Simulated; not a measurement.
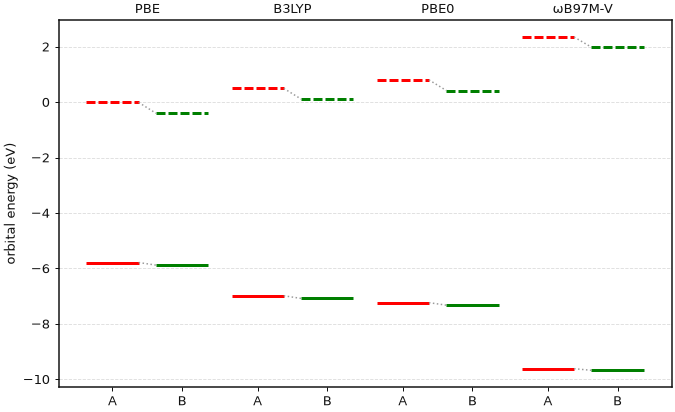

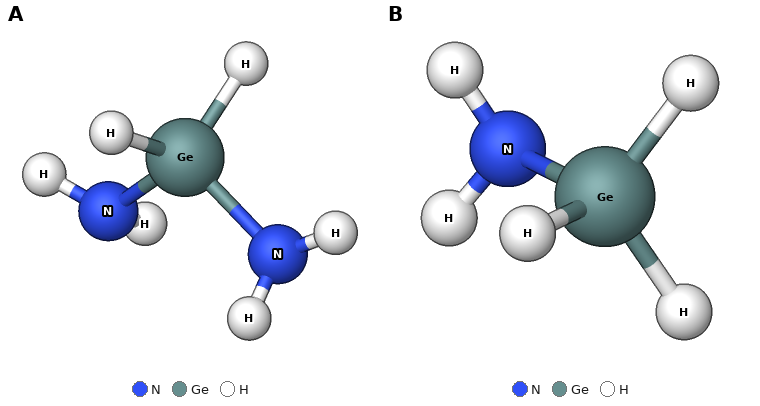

One change: A, GeN₂H₆ (SMILES [NH2][GeH2][NH2]), becomes B, GeNH₅ (SMILES [NH2][GeH3]). NH₂ on Ge is replaced by H. HOMO (solid) and LUMO (dashed) computed in def2-TZVPP at PBE0-D4/def2-TZVP geometries, both minima by their frequencies, gas phase. Empty levels above zero depend strongly on the basis.

### What does the change do to HOMO and LUMO?

PBE: the HOMO falls by 0.10 eV, the LUMO falls by 0.39 eV, and the separation goes from 5.78 to 5.48 eV. B3LYP: the HOMO falls by 0.10 eV, the LUMO falls by 0.39 eV, and the separation goes from 7.48 to 7.19 eV. PBE0: the HOMO falls by 0.09 eV, the LUMO falls by 0.38 eV, and the separation goes from 8.04 to 7.75 eV. ωB97M-V: the HOMO falls by 0.06 eV, the LUMO falls by 0.37 eV, and the separation goes from 11.97 to 11.66 eV.

### Do the functionals agree on the effect?

They agree on the direction for both levels; the HOMO shift lies between −0.10 and −0.06 eV and the LUMO shift between −0.39 and −0.37 eV, while the separations themselves differ by up to 6.2 eV between functionals.
